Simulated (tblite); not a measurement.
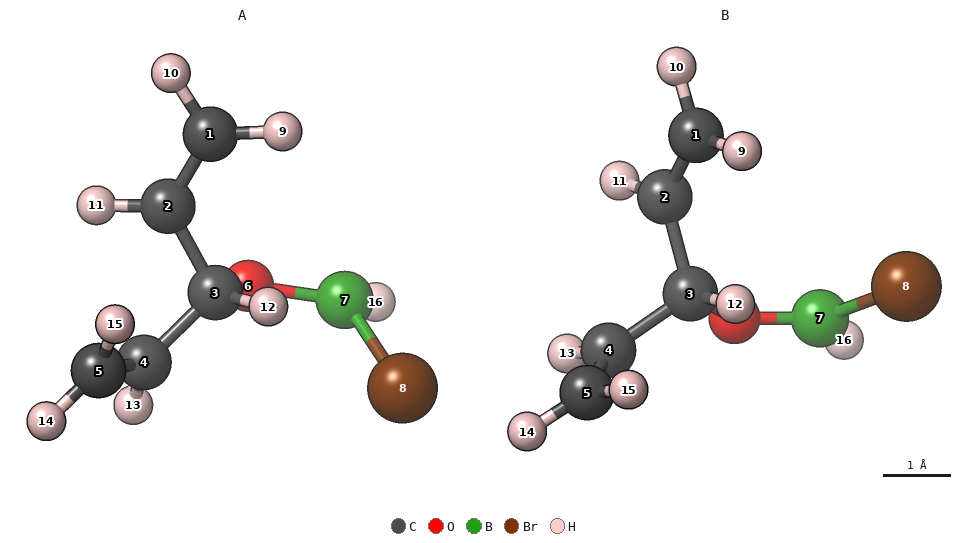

Two geometries of C$_{5}$H$_{8}$BBrO, drawn at one scale. One is the start of a relaxation, the other its converged end. The picture is a ball-and-stick view, seen at a tilt.

Level of theory: GFN2-xTB geometry optimisation, gas phase in tblite 0.8.0. 

**Which of the two is the end point?**

Structure B is the relaxed one. The energy falls by 29.8 kcal/mol in 134 geometry steps. The atom that moves furthest after the best rigid fit is Br8 (1.56 Å). By element the largest moves are Br 1.56 Å, H 1.22 Å, O 0.51 Å, C 0.40 Å, B 0.30 Å. Near-neighbour distances that change, for instance: O6–B7 1.466 → 1.307 Å, B7–Br8 2.027 → 1.898 Å, C3–O6 1.383 → 1.431 Å, C1–H10 1.113 → 1.077 Å. Bond angles that change, for instance: C3–O6–B7 112.0° → 127.7°, H14–C5–H15 122.9° → 116.5°, Br8–B7–H16 112.9° → 119.0°. Among other motions, groups turn about C3–C4 by about 55°, C2–C3 by about 35°, C3–O6 by about 25°.

The GFN2-xTB geometry optimisation behind this (16 atoms in its input) took 1 s of wall time on one thread of Arm Neoverse V1, with a peak memory of 0.18 GiB. The host was shared with other jobs, which can slow a run.
